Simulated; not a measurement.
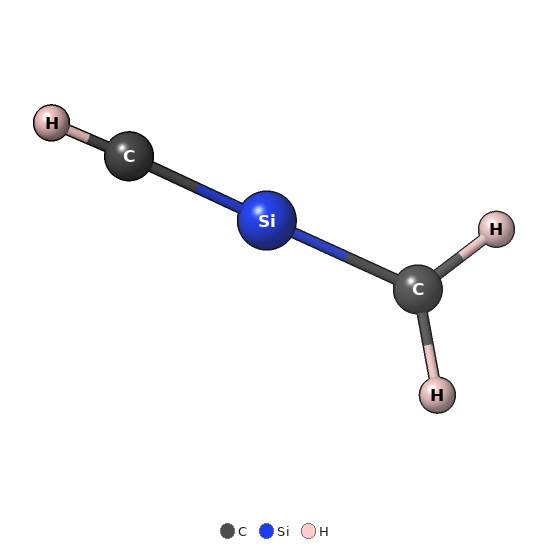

Starting geometry of the run.

Input:

```yaml
crystal:
  periodic: [false, false, false]
  atoms:
    - {symbol: C, position_ang: [-1.853453, -0.754102, -0.954623]}
    - {symbol: Si, position_ang: [-0.357312, -0.127544, -0.185605]}
    - {symbol: C, position_ang: [1.274918, 0.483020, 0.664607]}
    - {symbol: H, position_ang: [-2.679348, -0.996484, -1.400721]}
    - {symbol: H, position_ang: [2.333982, 0.488958, 0.076789]}
    - {symbol: H, position_ang: [1.281214, 0.906152, 1.799553]}
basis:
  gaussian: {orbitals: def2-SVPD}
total_charge: -1
hamiltonian: {xc: pbe, dispersion: d4}
relax: {f_tol: 0.03, max_steps: 250}
```

Command:

```sh
dft run in.yaml --threads 2 --pin off --events-out ev --progress --plain --max-ram 4352MiB
```

What the program printed (its end):

```
mean field -9986.20214754 eV, -366.9861600312 hartree, gradient 1.5e-5 eV, S^2 0.000000; 1 other end points of the search recorded, 0 dependent functions left out
the calculation of the forces begins
reference -9986.20219266 eV, -366.9861616893 hartree; 15, 15 occupied and 73, 73 virtual orbitals, 758 factors
Total energy: -9986.32974087 eV, -366.9908489994 hartree
Atom 0 at    -1.609145    -1.044233    -0.724687 Å, force     0.011000     0.005499     0.007394 eV/Å
Atom 1 at    -0.347812    -0.028449    -0.204542 Å, force     0.008484    -0.003460     0.002948 eV/Å
Atom 2 at     1.163489     0.344931     0.631691 Å, force    -0.007160     0.006276    -0.003441 eV/Å
Atom 3 at    -2.438737    -0.641504    -1.345275 Å, force    -0.006799     0.000237    -0.004293 eV/Å
Atom 4 at     2.092725     0.480099     0.050436 Å, force    -0.005158    -0.002070     0.003672 eV/Å
Atom 5 at     1.139481     0.889156     1.592378 Å, force    -0.000367    -0.006482    -0.006279 eV/Å
Dipole moment:     0.281912     0.448533     0.057297 e Å
```

The run behind this (6 atoms in its input) took 15 s (wall time) on 2 threads of Arm Neoverse V1. The host was shared, and the program was a development build.
